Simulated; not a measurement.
# Na2Al: under pressure, part 2 of 4

This session takes Na2Al and sets out to follow cell and modes under pressure.

DFT PBE, scalar-relativistic, plane waves, PAW. The steps go on from the part before. The cell was made up by rule, so the compound may not exist in this form.

**3. Relaxing again at 2 GPa, on a finer mesh**

What is minimised here is the enthalpy; the energy can go up as the cell is squeezed.

Contents of input.yaml:

```yaml
crystal:
  lattice:
    - [-1.5215634468, 1.5215634468, 7.7786980922]
    - [1.5215634468, -1.5215634468, 7.7786980922]
    - [1.5215634468, 1.5215634468, -7.7786980922]
  atoms:
    - { symbol: Na, position: [0.6534526961, 0.6534526961, 0.0] }
    - { symbol: Na, position: [0.3465473039, 0.3465473039, 0.0] }
    - { symbol: Al, position: [0.0, 0.0, 0.0] }
basis:
  ecutwfc: 420
kpoints:
  mp_grid: { grid: [20, 20, 20] }
hamiltonian:
  xc: pbe
scf:
  occupations: { method: fermi_dirac, width: 0.15 }
output:
  forces: true
  stress: true
  eigenvalues: true
  write_density: true
  write_potential: true
  elf: true
  volumetric_format: npy
relax:
  adjacent_minimum: "off"
  f_tol: 0.001
  max_steps: 60
  cell: { stress_tol: 0.02, p_target: 2.0 }
```

Command:

```console
$ dft run input.yaml --threads 1 --pin off --max-ram 3072MiB --backend cpu --events-out ev --progress --plain --runs-dir out
```

Log:

```text
Warning: RAYON_NUM_THREADS=1 ignored (pool sized by the plan → 1); use --threads N
basis.fft_grid_basis auto: the FFT boxes are laid along the combinations [[1, -1, 0], [0, 1, 0], [1, 0, 1]] of the cell's own vectors, 4.304, 8.071 and 3.043 Å long. The dense box has 30×54×24 points. Along the cell's own vectors, as sized, it would have 54×54×54, 4.05 times as many. Of the 16 symmetry operations that the crystal satisfies within crystal.symmetry.tolerance (time reversal apart; of a slab, those that keep its plane) the dense box along the cell's own vectors carries 16, and the one as laid loses 14 of those. basis.fft_grid_basis: typed keeps the cell's own vectors: state it where this run's energies or levels are differenced outside the engine with another run's, or held beside a run that keeps those vectors. Those combinations have planes normal to reciprocal vector 3, as the cell's own vectors have. Each planar average written beside output.write_density, output.write_potential has a row for each plane of the box: 24. The volumetric files lie along those combinations, not along the cell's own vectors: a cube or XSF file states them, and fields.json those of NumPy files.
Engine: dft, x86_64-unknown-linux-gnu
Pseudopotentials: kind: paw
Pseudopotential: Na, paw, valence charge 9, recommended cutoff 420 eV (normal), Na.paw
Pseudopotential: Al, paw, valence charge 3, recommended cutoff 420 eV (normal), Al.paw
Functional definition: PBE
  parameter kappa = 0.804
  parameter beta = 0.06672455060314922
  exchange = pbe_x(kappa = kappa, mu = beta*pi^2/3)
  correlation = pbe_c(beta = beta)
Crystal: 3 atoms, lattice volume = 72.036 Å³
Basis set: ecut = 420 eV, 1397 PW (Γ), FFT grids on a1−a2, a2, a1+a3, exchange–correlation on 60×108×48 points (8 copies of the dense FFT grid, shifted against one another)
Bands: 15, of which v1, the nominal top of the filled ones, is band 11 counted from 1 (10 counted from 0)
Symmetry: 16 space group operations
Space group: I4/mmm (ITA 139), of the structure as read, at distance tolerance 4.2e-5 Å
k-points: 641 of 8000
Non-local potential: Na, projectors of the file, l = 0: 3, l = 1: 2, l = 2: 1
Non-local potential: Al, projectors of the file, l = 0: 2, l = 1: 2, l = 2: 1
PAW form: soft (Blöchl's): semilocal exchange-correlation on the pseudo side does not see the compensation charge
PAW one-centre angular grid: Na, 110 points (default); XC on 64 Gauss nodes
PAW one-centre angular grid: Al, 110 points (default); XC on 64 Gauss nodes
Initial density: superposition of atomic densities (neutral atoms: chi_scale 0, normalization atom), corrected by the library's trained network
Initial wavefunctions: pseudopotential atomic-orbital guess
Functional: x = pbe(κ = 0.804, μ = 0.2195149727645171), c = pbe(β = 0.06672455060314922)
SCF iter   1: F=—  HF=-3509.825717 eV  |F-HF|=—  |Δ(HF+E_count)|=         —  Δρ=1.47e-3  dr2=1.13e-2  ethr=1.77e-3  ⟨swp⟩=5.1  Hψ=47881  notcnv=0
preconditioner: auto → Kerker (q_TF=auto, 2.222 Å⁻¹)  [metal: Δε(μ)=0.001 eV  Ē_g=6.105 eV  σ=0.150 eV  W_gap=0.00  n_scr=12 (ndim 8)  ℏωp=9.8 eV  f_vac=0.000  D(μ)=1.37/eV (n_scr^D=4)]
SCF iter   2: F=—  HF=-3509.824179 eV  |F-HF|=—  |Δ(HF+E_count)|=   1.54e-3  Δρ=1.04e-3  dr2=5.82e-3  ethr=5.40e-5  ⟨swp⟩=1.0  Hψ=14763  notcnv=0
SCF iter   3: F=—  HF=-3509.823414 eV  |F-HF|=—  |Δ(HF+E_count)|=   7.66e-4  Δρ=3.80e-4  dr2=1.57e-4  ethr=2.77e-5  ⟨swp⟩=1.1  Hψ=9676  notcnv=0
SCF iter   4: F=—  HF=-3509.823379 eV  |F-HF|=—  |Δ(HF+E_count)|=   3.45e-5  Δρ=1.61e-4  dr2=2.61e-5  ethr=7.48e-7  ⟨swp⟩=2.3  Hψ=16318  notcnv=0
SCF iter   5: F=—  HF=-3509.823411 eV  |F-HF|=—  |Δ(HF+E_count)|=   3.13e-5  Δρ=6.27e-5  dr2=4.89e-6  ethr=1.24e-7  ⟨swp⟩=2.9  Hψ=15994  notcnv=0
SCF iter   6: F=—  HF=-3509.823410 eV  |F-HF|=—  |Δ(HF+E_count)|=   1.18e-6  Δρ=1.02e-5  dr2=1.55e-7  ethr=2.33e-8  ⟨swp⟩=2.0  Hψ=15486  notcnv=0
SCF iter   7: F=-3509.823410 eV  HF=-3509.823410 eV  |F-HF|=2.36e-9  |Δ(HF+E_count)|=   3.45e-8  Δρ=2.06e-6  dr2=6.84e-9  ethr=4.76e-10  ⟨swp⟩=7.1  Hψ=48801  notcnv=0
the search or the solves at the SCF's close seem to have found levels that the self-consistency loop had missed (the run counts 2). By its estimate they hold under 1e-12 electrons; where the run keeps them, the occupations were computed again with them
SCF 1 converged in 7 iterations: F = -3509.823410 eV  dr2 = 6.84e-9
relax step   1: F+E_penalty+E_count = -3509.82340955 eV  Δ(F+E_penalty+E_count) = +0.000e0 eV  max|allowed force component| = 1.216e-3 eV/Å  Δτ_max = 0.0000 Å  P = +1.982 GPa  Ω = 72.036 Å³  (7 SCF iters, dr2 threshold 1.00e-7 eV, accepted)
Crystal: 3 atoms, lattice volume = 72.000 Å³
Initial density: handed on by an earlier stage of this run
Initial wavefunctions: those handed on with the density
iter 1 solved again at ethr=1.84e-8 eV; its pass at ethr=3.10e-3 eV (dr2=3.87e-6 eV) is discarded
SCF iter   1: F=—  HF=-3509.822945 eV  |F-HF|=—  |Δ(HF+E_count)|=         —  Δρ=2.26e-5  dr2=3.83e-6  ethr=1.84e-8  ⟨swp⟩=2.0  Hψ=57840  notcnv=0
preconditioner: auto → Kerker (q_TF=auto, 2.222 Å⁻¹)  [metal: Δε(μ)=0.001 eV  Ē_g=6.093 eV  σ=0.150 eV  W_gap=0.00  n_scr=12 (ndim 8)  ℏωp=9.8 eV  f_vac=0.000  D(μ)=1.38/eV (n_scr^D=4)]
SCF iter   2: F=—  HF=-3509.822977 eV  |F-HF|=—  |Δ(HF+E_count)|=   3.27e-5  Δρ=1.49e-5  dr2=1.75e-6  ethr=1.82e-8  ⟨swp⟩=1.0  Hψ=9615  notcnv=0
SCF iter   3: F=—  HF=-3509.822978 eV  |F-HF|=—  |Δ(HF+E_count)|=   2.44e-7  Δρ=2.58e-6  dr2=6.59e-9  ethr=8.34e-9  ⟨swp⟩=1.2  Hψ=9746  notcnv=0
SCF iter   4: F=-3509.822978 eV  HF=-3509.822978 eV  |F-HF|=5.73e-10  |Δ(HF+E_count)|=   1.79e-9  Δρ=9.92e-7  dr2=1.09e-9  ethr=1.04e-11  ⟨swp⟩=6.1  Hψ=44165  notcnv=0
SCF 2 converged in 4 iterations: F = -3509.822978 eV  dr2 = 1.09e-9
relax step   2: F+E_penalty+E_count = -3509.82297762 eV  Δ(F+E_penalty+E_count) = +4.319e-4 eV  max|allowed force component| = 4.430e-4 eV/Å  Δτ_max = 0.0005 Å  P = +1.992 GPa  Ω = 72.000 Å³  energy of the carried Pulay correction = +2.786e-6 eV  (4 SCF iters, dr2 threshold 2.19e-9 eV, accepted)
Initial wavefunctions: pseudopotential atomic-orbital guess (no wavefunctions were taken with the density)
iter 1 solved again at ethr=6.44e-8 eV; its pass at ethr=3.10e-3 eV (dr2=1.35e-5 eV) is discarded
SCF iter   1: F=—  HF=-3509.822942 eV  |F-HF|=—  |Δ(HF+E_count)|=         —  Δρ=1.35e-6  dr2=1.25e-9  ethr=6.44e-8  ⟨swp⟩=3.0  Hψ=72149  notcnv=0
eigensolver tolerance schedule: the retry pair's looser diagonalisation over-reported the residual by 10777.25 of it (diagonalisation noise at 0.29 of the residual, at the tolerance the schedule requests for it); recorded, not acted on — ethr = c·dr2/N_el stays at c = 1.0e-1
preconditioner: auto → Kerker (q_TF=auto, 2.222 Å⁻¹)  [metal: Δε(μ)=0.003 eV  Ē_g=6.094 eV  σ=0.150 eV  W_gap=0.00  n_scr=12 (ndim 8)  ℏωp=9.8 eV  f_vac=0.000  D(μ)=1.38/eV (n_scr^D=4)]
SCF iter   2: F=—  HF=-3509.822975 eV  |F-HF|=—  |Δ(HF+E_count)|=   3.33e-5  Δρ=6.59e-7  dr2=6.99e-10  ethr=5.97e-12  ⟨swp⟩=3.3  Hψ=22351  notcnv=0
SCF iter   3: F=—  HF=-3509.822975 eV  |F-HF|=—  |Δ(HF+E_count)|=  4.09e-11  Δρ=4.14e-7  dr2=3.25e-10  ethr=3.33e-12  ⟨swp⟩=1.0  Hψ=9615  notcnv=0
SCF iter   4: F=—  HF=-3509.822975 eV  |F-HF|=—  |Δ(HF+E_count)|=  3.32e-11  Δρ=1.42e-7  dr2=8.38e-12  ethr=1.55e-12  ⟨swp⟩=2.5  Hψ=14936  notcnv=0
SCF iter   5: F=-3509.822975 eV  HF=-3509.822975 eV  |F-HF|=1.82e-12  |Δ(HF+E_count)|=  5.91e-12  Δρ=6.63e-8  dr2=1.71e-12  ethr=1.00e-12  ⟨swp⟩=4.9  Hψ=34471  notcnv=0
SCF 3 converged in 5 iterations: F = -3509.822975 eV  dr2 = 1.71e-12
relax step   3: F+E_penalty+E_count = -3509.82297490 eV  Δ(F+E_penalty+E_count) = +2.721e-6 eV  max|allowed force component| = 4.317e-4 eV/Å  Δτ_max = 0.0000 Å  P = +1.992 GPa  Ω = 72.000 Å³  stress off target by 1.70e-2 GPa  SCF on the basis re-selected at this cell (its energy is not comparable with the rows above)  (5 SCF iters)
basis re-selected at this cell: Δ(F+E_penalty+E_count) = +2.721e-6 eV, ΔP = -0.000 GPa vs the last step (what re-selecting the basis moved, of the pressure what is left beyond the Pulay correction that the steps carried, after the strain that the cell walked since its last selection, with what the two solves' SCF thresholds leave and, on support functions, any second-order correction that the steps lacked; it is no measure of the basis error at this ecutwfc). This SCF's stress stands 1.70e-2 GPa from its target on what of the cell is left free (relax.cell.stress_tol is 2.00e-2 GPa) and its largest allowed force component is 4.32e-4 eV/Å (relax.f_tol is 1.00e-3 eV/Å): within both
SCF converged after 5 iterations
Free energy (F): -3509.822975 eV
Harris-Foulkes:  -3509.822975 eV  (|F-HF|=1.82e-12)
Internal energy: -3509.721610 eV  (E = F + TS)
E sigma→0 (E₀):  -3509.772293 eV
Entropy (-TS):   -0.101365 eV (-33.788 meV/atom)
Fermi energy:    3.993334 eV
--- Per-component energies (eV) ---
  E_band       = -433.696195
  E_kinetic    = 261.915688
  E_local      = -2826.632411  (includes V_loc(G=0)·N_el)
  E_nonlocal   = 241.599704
  E_hartree    = 1049.700660
  E_xc         = -116.110654
  E_vxc        = -127.064887  (∫ρ·V_xc dr)
  E_paw        = -993.407398  (= ΣΔE_a)
  E_vpaw       = -82.915579  (= ΣTr[D̂ρ^β])
  E_aug_tail   = -0.000064  (compensation charges beyond the density's cutoff)
  E_ewald      = -1126.787136
  E_smearing   = -0.101365  (= −TS)
  E_closure    = 0.000000  (closes the sum)
  Σ components = -3509.822975   (vs F -3509.822975, Δ=0.00e0)
--- Forces (eV/Å), atoms counted from 1 ---
  atom   1  Na     0.00000000    -0.00000000     0.00043170
  atom   2  Na     0.00000000    -0.00000000    -0.00043170
  atom   3  Al    -0.00000000     0.00000000    -0.00000000
  max |Σ_I F_I| component: 2.60e-18 eV/Å
--- Stress (GPa, compression-positive) ---
        1.983006       0.000000       0.000000
        0.000000       1.983006      -0.000000
        0.000000      -0.000000       2.009144
  P = ⅓ Tr σ = 1.9917 GPa (19.917 kbar)
--- Band table (eV; the first three rows and the last of 641) ---
  k-point 0: bands = ["-48.5882", "-48.5867", "-20.5115", "-20.4815", "-20.4635", "-20.4635", "-20.4595", "-20.4595", "-3.2049", "1.1827", "1.5008", "8.0403", "8.3582", "11.3499", "11.3715"]
  k-point 1: bands = ["-48.5877", "-48.5862", "-20.5103", "-20.4813", "-20.4665", "-20.4665", "-20.4631", "-20.4624", "-3.1260", "1.2606", "1.5821", "8.1124", "8.4047", "9.9734", "10.9900"]
  k-point 2: bands = ["-48.5863", "-48.5849", "-20.5069", "-20.4822", "-20.4750", "-20.4733", "-20.4731", "-20.4706", "-2.8898", "1.4932", "1.8253", "8.3259", "8.4993", "8.7287", "10.2497"]
  k-point 640: bands = ["-48.5882", "-48.5867", "-20.5101", "-20.4829", "-20.4636", "-20.4636", "-20.4595", "-20.4595", "-3.1648", "0.2528", "3.5596", "4.8032", "11.3035", "11.3677", "11.3677"]
--- Relaxed structure (2 steps of the walk, 2 accepted, 1 SCFs on fresh bases) ---
  F+E_penalty+E_count = -3509.82297490 eV   max|allowed force component| = 4.317e-4 eV/Å   (the final SCF, on the basis selected at the relaxed cell)
  cell:  # Å, volume = 72.0002 Å³
    - [-1.5211078308617356, 1.5211078308617356, 7.77953144412843]
    - [1.5211078308617356, -1.5211078308617356, 7.77953144412843]
    - [1.5211078308617356, 1.5211078308617356, -7.77953144412843]
  atoms:
    - { symbol: Na, position: [0.653487846926333, 0.653487846926333, -4.229734208530658e-36] }
    - { symbol: Na, position: [0.34651215307366706, 0.34651215307366706, -1.926975829015466e-36] }
    - { symbol: Al, position: [-5.0790985213558235e-73, 1.0712789115487305e-36, 1.0712789115487305e-36] }
```

It took 1.9 min on 1 thread of Intel Xeon Platinum 8375C at 2.90GHz (Ice Lake), shared host; peak memory 0.91 GiB.

Relaxation path:

| step | E - E(step 1) (eV/cell) | largest force component (eV/Å) | pressure (GPa) | volume (Å³) |
| --- | --- | --- | --- | --- |
| 1 | 0.0000 | 0.0012 | 1.98 | 72.04 |
| 2 | 0.0004 | 0.0004 | 1.99 | 72.00 |
| 3 | 0.0004 | 0.0004 | 1.99 | 72.00 |

Step 1 is the start. Step 3 repeats the geometry before it on a plane-wave basis chosen anew for that cell, so its energy need not be comparable with the rows above.

Lengths and angles in the start's conventional setting:

«Before» is this run's own start.

|  | before | after | change |
| --- | --- | --- | --- |
| a (Å) | 3.043 | 3.042 | 0.0 % |
| b (Å) | 3.043 | 3.042 | 0.0 % |
| c (Å) | 15.557 | 15.559 | 0.0 % |
| volume (Å³/atom) | 24.01 | 24.00 | 0.0 % |
| shortest distance (Å) | 3.043 | 3.042 | 0.0 % |
| space group (0.01 Å) | I4/mmm | I4/mmm | same |

Forces and stress were held to the start's 16 operations: a distortion of lower symmetry was not tested.

Axes a, b and c in the maps are those of this run's conventional cell (a, b, c = 3.042, 3.042, 15.559 Å).

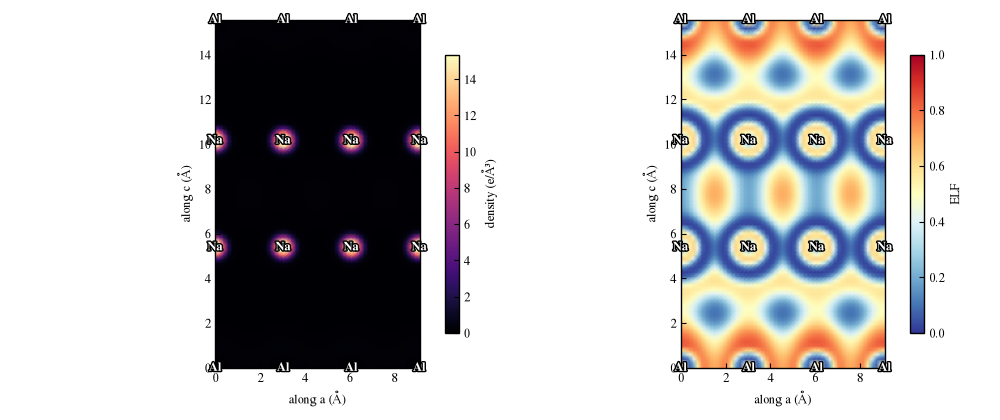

Density (left) and ELF (right) in a lattice plane of the grid's cell (edges 3.04 and 15.56 Å, at 0.000 of the third edge), which holds Na and Al. Only atoms in the plane are labelled; the density scale stops at 15.35 e/Å³. Both are smooth fields of the valence electrons: close to the nuclei they are not physical.

The highest ELF values outside the cores: 0.83 beside Al, off the lines to its neighbours, 1.2 Å from Al; 0.76 on the Al–Al line, 1.1 Å from Al; 0.59 between the atoms, 2.1 Å from Na.

**4. Phonons at Γ at 2 GPa**

Contents of input.yaml:

```yaml
crystal:
  lattice:
    - [-1.5211078309, 1.5211078309, 7.7795314441]
    - [1.5211078309, -1.5211078309, 7.7795314441]
    - [1.5211078309, 1.5211078309, -7.7795314441]
  atoms:
    - { symbol: Na, position: [0.6534878469, 0.6534878469, 0.0] }
    - { symbol: Na, position: [0.3465121531, 0.3465121531, 0.0] }
    - { symbol: Al, position: [0.0, 0.0, 0.0] }
basis:
  ecutwfc: 420
kpoints:
  mp_grid: { grid: [20, 20, 20] }
hamiltonian:
  xc: pbe
scf:
  occupations: { method: fermi_dirac, width: 0.15 }
output:
  eigenvalues: true
phonons:
  method: dfpt
  eigenvectors: true
```

Command:

```console
$ dft run input.yaml --threads 1 --pin off --max-ram 3072MiB --backend cpu --events-out ev --progress --plain --runs-dir out
```

Log:

```text
Warning: RAYON_NUM_THREADS=1 ignored (pool sized by the plan → 1); use --threads N
zone centre: on kpoints.mp_grid the ground state, and the responses unless they are solved on pairs of k-points, stand on 1166 of the mesh's 8000 k-points, reduced under 4 symmetry operations, with k and −k counted as one. Each operation leaves every solved displacement unchanged or reverses it
[... 9 set-up lines as earlier in the session ...]
Crystal: 3 atoms, lattice volume = 72.000 Å³
Basis set: ecut = 420 eV, 1397 PW (Γ), exchange–correlation on 108×108×108 points (8 copies of the dense FFT grid, shifted against one another)
Bands: 15, of which v1, the nominal top of the filled ones, is band 11 counted from 1 (10 counted from 0)
[... 1 set-up line as earlier in the session ...]
k-points: 1166 of 8000 (irreducible under 4 space group operations, time reversal used)
[... 8 set-up lines as earlier in the session ...]
SCF iter   1: F=—  HF=-3509.825314 eV  |F-HF|=—  |Δ(HF+E_count)|=         —  Δρ=1.47e-3  dr2=1.14e-2  ethr=1.77e-3  ⟨swp⟩=5.1  Hψ=87087  notcnv=0
preconditioner: auto → Kerker (q_TF=auto, 2.222 Å⁻¹)  [metal: Δε(μ)=0.001 eV  Ē_g=6.107 eV  σ=0.150 eV  W_gap=0.00  n_scr=12 (ndim 8)  ℏωp=9.8 eV  f_vac=0.000  D(μ)=1.37/eV (n_scr^D=4)]
SCF iter   2: F=—  HF=-3509.823771 eV  |F-HF|=—  |Δ(HF+E_count)|=   1.54e-3  Δρ=1.04e-3  dr2=5.83e-3  ethr=5.41e-5  ⟨swp⟩=1.0  Hψ=26850  notcnv=0
SCF iter   3: F=—  HF=-3509.823002 eV  |F-HF|=—  |Δ(HF+E_count)|=   7.69e-4  Δρ=3.77e-4  dr2=1.56e-4  ethr=2.78e-5  ⟨swp⟩=1.1  Hψ=17600  notcnv=0
SCF iter   4: F=—  HF=-3509.822968 eV  |F-HF|=—  |Δ(HF+E_count)|=   3.41e-5  Δρ=1.60e-4  dr2=2.59e-5  ethr=7.42e-7  ⟨swp⟩=2.3  Hψ=29753  notcnv=0
SCF iter   5: F=—  HF=-3509.822966 eV  |F-HF|=—  |Δ(HF+E_count)|=   2.76e-6  Δρ=6.15e-5  dr2=4.85e-6  ethr=1.23e-7  ⟨swp⟩=2.9  Hψ=28782  notcnv=0
SCF iter   6: F=—  HF=-3509.822965 eV  |F-HF|=—  |Δ(HF+E_count)|=   3.67e-7  Δρ=1.00e-5  dr2=1.52e-7  ethr=2.31e-8  ⟨swp⟩=2.0  Hψ=28214  notcnv=0
SCF iter   7: F=—  HF=-3509.822975 eV  |F-HF|=—  |Δ(HF+E_count)|=   9.71e-6  Δρ=2.06e-6  dr2=6.87e-9  ethr=7.23e-10  ⟨swp⟩=2.0  Hψ=20104  notcnv=0
SCF iter   8: F=—  HF=-3509.822975 eV  |F-HF|=—  |Δ(HF+E_count)|=   1.08e-9  Δρ=6.65e-7  dr2=6.36e-10  ethr=3.27e-11  ⟨swp⟩=2.1  Hψ=24133  notcnv=0
SCF iter   9: F=—  HF=-3509.822975 eV  |F-HF|=—  |Δ(HF+E_count)|=  1.43e-10  Δρ=1.40e-7  dr2=2.54e-11  ethr=3.03e-12  ⟨swp⟩=2.5  Hψ=27735  notcnv=0
SCF iter  10: F=-3509.822975 eV  HF=-3509.822975 eV  |F-HF|=4.55e-13  |Δ(HF+E_count)|=  8.64e-12  Δρ=1.87e-8  dr2=2.44e-13  ethr=1.00e-12  ⟨swp⟩=5.0  Hψ=63622  notcnv=0
the search or the solves at the SCF's close seem to have found levels that the self-consistency loop had missed (the run counts 4). By its estimate they hold under 1e-12 electrons; where the run keeps them, the occupations were computed again with them
SCF 1 converged in 10 iterations: F = -3509.822975 eV  dr2 = 2.44e-13
DFPT response loops at Γ: preconditioner auto → Kerker (q_TF=auto, 2.222 Å⁻¹) (partly filled bands, converged f_vac=0.000); β = 1.00, the filter's whole step (`scf.mixing.beta` (0.50) is not read by the response loops under this deck's `scf.mixing.preconditioner`; to damp them name `kerker` or `kerker_dos`, under which they read `scf.mixing.beta`, and type it under 1.00, their step now; both keys bind the ground state too); Broyden in place of MSR1
the run's response loops start from zero, take more passes and end by a threshold: the memory limit or budget leaves too little room for the subspace of the ground state's own states beside the solves, or none could be made (phonons.method)
```

It took 5.6 min on 1 thread of Intel Xeon Platinum 8375C at 2.90GHz (Ice Lake), shared host.

It was stopped at the time limit.

[end of part 2 of 4]
